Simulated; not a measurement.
# Rh2O3: a trial structure relaxed

Where does Rh2O3 go from the start given, Mg3P2 type (Pn-3m, No. 224)?

Method: DFT PBE, scalar-relativistic, plane waves, PAW.

## 1. The structure to begin with

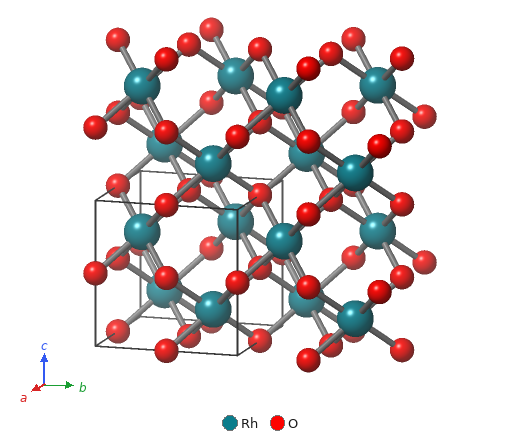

Start, viewed slightly off an axis; rhodium blue, oxygen red. 1×2×2 cells are drawn. Atoms on the faces are drawn again on the opposite ones.

As a file:

```
CELL_PARAMETERS angstrom
4.77772 0.00000 0.00000
0.00000 4.77772 0.00000
0.00000 0.00000 4.77772
ATOMIC_POSITIONS crystal
Rh 0.25000 0.25000 0.25000
Rh 0.25000 0.75000 0.75000
Rh 0.75000 0.75000 0.25000
Rh 0.75000 0.25000 0.75000
O 0.00000 0.50000 0.50000
O 0.00000 0.50000 0.00000
O 0.50000 0.00000 0.50000
O 0.00000 0.00000 0.50000
O 0.50000 0.00000 0.00000
O 0.50000 0.50000 0.00000
```

## 2. A first look at the start

input.yaml

```yaml
crystal:
  lattice:
    - [4.77771766, 0.0, 0.0]
    - [0.0, 4.77771766, 0.0]
    - [0.0, 0.0, 4.77771766]
  atoms:
    - { symbol: Rh, position: [0.25, 0.25, 0.25], spin: 1.0 }
    - { symbol: Rh, position: [0.25, 0.75, 0.75], spin: 1.0 }
    - { symbol: Rh, position: [0.75, 0.75, 0.25], spin: 1.0 }
    - { symbol: Rh, position: [0.75, 0.25, 0.75], spin: 1.0 }
    - { symbol: O, position: [0.0, 0.5, 0.5] }
    - { symbol: O, position: [0.0, 0.5, 0.0] }
    - { symbol: O, position: [0.5, 0.0, 0.5] }
    - { symbol: O, position: [0.0, 0.0, 0.5] }
    - { symbol: O, position: [0.5, 0.0, 0.0] }
    - { symbol: O, position: [0.5, 0.5, 0.0] }
basis:
  ecutwfc: 420
kpoints:
  mp_grid: { grid: [4, 4, 4] }
hamiltonian:
  xc: pbe
scf:
  occupations: { method: gaussian, width: 0.1 }
  lower_state_search: "off"
output:
  forces: true
  stress: true
  eigenvalues: true
  populations: true
magnetization:
  spin_polarized: true
```

Command:

```
> dft run input.yaml --threads 1 --pin off --max-ram 2560MiB --backend cpu --events-out ev --progress --plain --runs-dir out
```

Log, cut to the lines that bear on the results:

```text
[...]
SCF converged after 16 iterations
Magnetization: 0.0000 μB (52.0000 up, 52.0000 down)
Absolute magnetization: 0.0000 μB (∫|ρ↑−ρ↓|, with the PAW one-centre terms)
Spin contamination: 0.0000 ħ² per cell (⟨S²⟩ above its minimum at these occupations)
[...]
Free energy (F): -29006.859443 eV
[...]
E sigma→0 (E₀):  -29006.851385 eV
Entropy (-TS):   -0.016117 eV (-1.612 meV/atom)
Fermi energy:    13.983611 eV
[...]
--- Forces (eV/Å), atoms counted from 1 ---
  atom   1  Rh     0.00000000    -0.00000000     0.00000000
  atom   2  Rh     0.00000000    -0.00000000     0.00000000
  atom   3  Rh     0.00000000    -0.00000000    -0.00000000
  atom   4  Rh     0.00000000    -0.00000000     0.00000000
  atom   5  O     -0.00000000    -0.00000000    -0.00000000
  atom   6  O      0.00000000     0.00000000    -0.00000000
  atom   7  O      0.00000000     0.00000000     0.00000000
  atom   8  O      0.00000000     0.00000000     0.00000000
[...]
--- Stress (GPa, compression-positive) ---
       -0.433155       0.000000       0.000000
        0.000000      -0.433155       0.000000
        0.000000       0.000000      -0.433155
  P = ⅓ Tr σ = -0.4332 GPa (-4.332 kbar)
--- Band table (eV; the first three rows and the last of 20) ---
[...]
--- Löwdin populations: 10 sites ---
  site symbol       q [e]    m [muB]
     0     Rh     16.0470     0.0000
     1     Rh     16.0470     0.0000
     2     Rh     16.0470     0.0000
     3     Rh     16.0470     0.0000
     4      O      6.5822     0.0000
     5      O      6.5822     0.0000
     6      O      6.5822     0.0000
     7      O      6.5822     0.0000
     8      O      6.5822     0.0000
     9      O      6.5822     0.0000
  spilling = 0.003064 (of n_electrons = 104.000000)
```

It took 17 s on 1 thread of Arm Neoverse V1, shared host; peak memory 0.41 GiB.

Per atom:

| atom | Löwdin electrons |
| --- | --- |
| Rh1 | 16.05 |
| Rh2 | 16.05 |
| Rh3 | 16.05 |
| Rh4 | 16.05 |
| O5 | 6.58 |
| O6 | 6.58 |
| O7 | 6.58 |
| O8 | 6.58 |
| O9 | 6.58 |
| O10 | 6.58 |

The Löwdin counts miss 0.32 of the 104 electrons, which the atomic orbitals do not span, so they are no charges.

Read-out: pressure -0.4 GPa, largest force 0.00 eV/Å, gap on this mesh none (metal). By this gap the next run takes a mesh of 8×8×8.

## 3. The relaxation

input.yaml

```yaml
crystal:
  lattice:
    - [4.77771766, 0.0, 0.0]
    - [0.0, 4.77771766, 0.0]
    - [0.0, 0.0, 4.77771766]
  atoms:
    - { symbol: Rh, position: [0.25, 0.25, 0.25] }
    - { symbol: Rh, position: [0.25, 0.75, 0.75] }
    - { symbol: Rh, position: [0.75, 0.75, 0.25] }
    - { symbol: Rh, position: [0.75, 0.25, 0.75] }
    - { symbol: O, position: [0.0, 0.5, 0.5] }
    - { symbol: O, position: [0.0, 0.5, 0.0] }
    - { symbol: O, position: [0.5, 0.0, 0.5] }
    - { symbol: O, position: [0.0, 0.0, 0.5] }
    - { symbol: O, position: [0.5, 0.0, 0.0] }
    - { symbol: O, position: [0.5, 0.5, 0.0] }
basis:
  ecutwfc: 420
kpoints:
  mp_grid: { grid: [8, 8, 8] }
hamiltonian:
  xc: pbe
scf:
  occupations: { method: gaussian, width: 0.1 }
output:
  forces: true
  stress: true
  eigenvalues: true
relax:
  adjacent_minimum: "off"
  f_tol: 0.01
  max_steps: 80
  cell: { stress_tol: 0.05 }
```

Command:

```
> dft run input.yaml --threads 1 --pin off --max-ram 2560MiB --backend cpu --events-out ev --progress --plain --runs-dir out
```

Log, cut to the lines that bear on the results:

```text
Warning: RAYON_NUM_THREADS=1 ignored (pool sized by the plan → 1); use --threads N
[...]
Pseudopotentials: kind: paw
Pseudopotential: Rh, paw, valence charge 17, recommended cutoff 420 eV (normal), Rh.paw
Pseudopotential: O, paw, valence charge 6, recommended cutoff 420 eV (normal), O.paw
Functional definition: PBE
[...]
Crystal: 10 atoms, lattice volume = 109.059 Å³
Basis set: ecut = 420 eV, 2103 PW (Γ), exchange–correlation on 64×64×64 points (8 copies of the dense FFT grid, shifted against one another)
Bands: 63, of which v1, the nominal top of the filled ones, is band 52 counted from 1 (51 counted from 0)
Symmetry: 48 space group operations
Space group: Pn-3m (ITA 224), of the structure as read, at distance tolerance 4.8e-5 Å
k-points: 35 of 512
[...]
SCF iter   1: F=—  HF=-29006.883434 eV  |F-HF|=—  |Δ(HF+E_count)|=         —  Δρ=1.95e-2  dr2=1.10e-1  ethr=1.77e-3  ⟨swp⟩=5.8  Hψ=7750  notcnv=0
[...]
  F+E_penalty+E_count = -29006.86104626 eV   max|allowed force component| = 7.818e-17 eV/Å   (the final SCF, on the basis selected at the relaxed cell)
  cell:  # Å, volume = 108.7819 Å³
    - [4.773667329053214, 3.209883240645393e-35, 3.209883240645393e-35]
    - [4.81482486096809e-35, 4.773667329053214, -8.024708101613482e-36]
    - [2.407412430484045e-35, -1.2037062152420224e-35, 4.773667329053214]
  atoms:
    - { symbol: Rh, position: [0.25, 0.25, 0.25] }
    - { symbol: Rh, position: [0.25, 0.75, 0.75] }
    - { symbol: Rh, position: [0.75, 0.75, 0.25] }
    - { symbol: Rh, position: [0.75, 0.25, 0.75] }
    - { symbol: O, position: [-5.1123165960137595e-36, 0.5, 0.5] }
    - { symbol: O, position: [-5.007340895890275e-36, 0.5, 7.211502549420593e-36] }
    - { symbol: O, position: [0.5, 1.5326452218028933e-36, 0.5] }
    - { symbol: O, position: [-7.348299008643978e-38, 4.052062024766555e-36, 0.5] }
    - { symbol: O, position: [0.5, -1.8265771821486538e-36, -7.695046868114399e-36] }
    - { symbol: O, position: [0.5, 0.5, 7.030091417644693e-37] }
```

Wall time 58 s (1 thread of Arm Neoverse V1, shared host); peak memory 0.47 GiB.

Step by step:

| step | E - E(step 1) (eV/cell) | largest force component (eV/Å) | pressure (GPa) | volume (Å³) |
| --- | --- | --- | --- | --- |
| 1 | 0.0000 | 0.0000 | -0.58 | 109.06 |
| 2 | -0.0016 | 0.0000 | -0.12 | 108.84 |
| 3 | -0.0018 | 0.0000 | 0.00 | 108.78 |
| 4 | -0.0007 | 0.0000 | -0.02 | 108.78 |

Step 1 is the start. Step 4 repeats the geometry before it on a plane-wave basis chosen anew for that cell, so its energy need not be comparable with the rows above.

|  | before | after | change |
| --- | --- | --- | --- |
| a (Å) | 4.778 | 4.774 | -0.1 % |
| b (Å) | 4.778 | 4.774 | -0.1 % |
| c (Å) | 4.778 | 4.774 | -0.1 % |
| volume (Å³/atom) | 10.91 | 10.88 | -0.3 % |
| shortest distance (Å) | 2.069 | 2.067 | -0.1 % |
| space group (0.01 Å) | Pn-3m | Pn-3m | same |

Forces and stress were held to the start's 48 operations: a distortion of lower symmetry was not tested.

## 4. Changed: accuracy high, ecutwfc left out

input.yaml: that of step 3 with these lines changed.

```diff
@@ -2,5 +2,5 @@
   lattice:
-    - [4.77771766, 0.0, 0.0]
-    - [0.0, 4.77771766, 0.0]
-    - [0.0, 0.0, 4.77771766]
+    - [4.7736673291, 0.0, 0.0]
+    - [0.0, 4.7736673291, 0.0]
+    - [0.0, 0.0, 4.7736673291]
   atoms:
@@ -16,4 +16,2 @@
     - { symbol: O, position: [0.5, 0.5, 0.0] }
-basis:
-  ecutwfc: 420
 kpoints:
@@ -26,8 +24,4 @@
   forces: true
+  eigenvalues: true
   stress: true
-  eigenvalues: true
-relax:
-  adjacent_minimum: "off"
-  f_tol: 0.01
-  max_steps: 80
-  cell: { stress_tol: 0.05 }
+accuracy: high
```

Command:

```
> dft run input.yaml --threads 1 --pin off --max-ram 2560MiB --backend cpu --events-out ev --progress --plain --runs-dir out
```

Log, cut to the lines that bear on the results:

```text
Warning: RAYON_NUM_THREADS=1 ignored (pool sized by the plan → 1); use --threads N
[...]
Pseudopotentials: kind: paw
Pseudopotential: Rh, paw, valence charge 17, recommended cutoff 420 eV (normal), Rh.paw
Pseudopotential: O, paw, valence charge 6, recommended cutoff 420 eV (normal), O.paw
Functional definition: PBE
[...]
Crystal: 10 atoms, lattice volume = 108.782 Å³
Basis set: ecut = 420 eV, 2103 PW (Γ), exchange–correlation on 72×72×72 points (8 copies of the dense FFT grid, shifted against one another)
Bands: 63, of which v1, the nominal top of the filled ones, is band 52 counted from 1 (51 counted from 0)
Symmetry: 48 space group operations
Space group: Pn-3m (ITA 224), of the structure as read, at distance tolerance 4.8e-5 Å
k-points: 35 of 512
[...]
SCF iter   1: F=—  HF=-29006.883461 eV  |F-HF|=—  |Δ(HF+E_count)|=         —  Δρ=1.95e-2  dr2=1.10e-1  ethr=1.77e-3  ⟨swp⟩=5.8  Hψ=7731  notcnv=0
[...]
SCF converged after 9 iterations
Free energy (F): -29006.861046 eV
[...]
E sigma→0 (E₀):  -29006.857435 eV
Entropy (-TS):   -0.007224 eV (-0.722 meV/atom)
Fermi energy:    14.062584 eV
[...]
--- Forces (eV/Å), atoms counted from 1 ---
  atom   1  Rh     0.00000000     0.00000000     0.00000000
  atom   2  Rh     0.00000000     0.00000000    -0.00000000
  atom   3  Rh     0.00000000     0.00000000    -0.00000000
  atom   4  Rh     0.00000000     0.00000000     0.00000000
  atom   5  O      0.00000000    -0.00000000    -0.00000000
  atom   6  O      0.00000000     0.00000000     0.00000000
  atom   7  O      0.00000000     0.00000000    -0.00000000
  atom   8  O      0.00000000    -0.00000000    -0.00000000
[...]
--- Stress (GPa, compression-positive) ---
       -0.017740       0.000000       0.000000
        0.000000      -0.017740       0.000000
        0.000000       0.000000      -0.017740
  P = ⅓ Tr σ = -0.0177 GPa (-0.177 kbar)
--- Band table (eV; the first three rows and the last of 35) ---
[...]
```

Run time: 17 s. Hardware: 1 thread of Arm Neoverse V1, shared host; peak memory 0.46 GiB.

| run | ending | energy change | pressure (GPa) | gap (eV) | force (eV/Å) | cycles | time |
| --- | --- | --- | --- | --- | --- | --- | --- |
| step 3 | converged | 0 | 0.0 | 0.00 | 0.00 | - | 58 s |
| variant | converged | 0.0 meV/atom | 0.0 | 0.00 | 0.00 | 9 | 17 s |

Changing the accuracy level leaves the energy as it was (0.0 meV/atom).

## 5. Results

Formation energies count from the elements, computed with the same settings in runs not shown here.

| quantity | value |
| --- | --- |
| cell | a = 4.774 Å, b = 4.774 Å, c = 4.774 Å, α = 90.00°, β = 90.00°, γ = 90.00° |
| space group | Pn-3m (No. 224) |
| volume | 10.88 Å³/atom |
| gap on the mesh | none (metal) |
| formation energy from the elements | -0.549 eV/atom |

In words: The space group stayed Pn-3m, and from the first guess the volume went from 10.91 to 10.88 Å³/atom. With -0.55 eV/atom it lies under the elements, which doesn't yet make it stable against other compounds of them. A spin-polarised run here lost its starting moments, which speaks against magnetism, though one start doesn't rule it out.
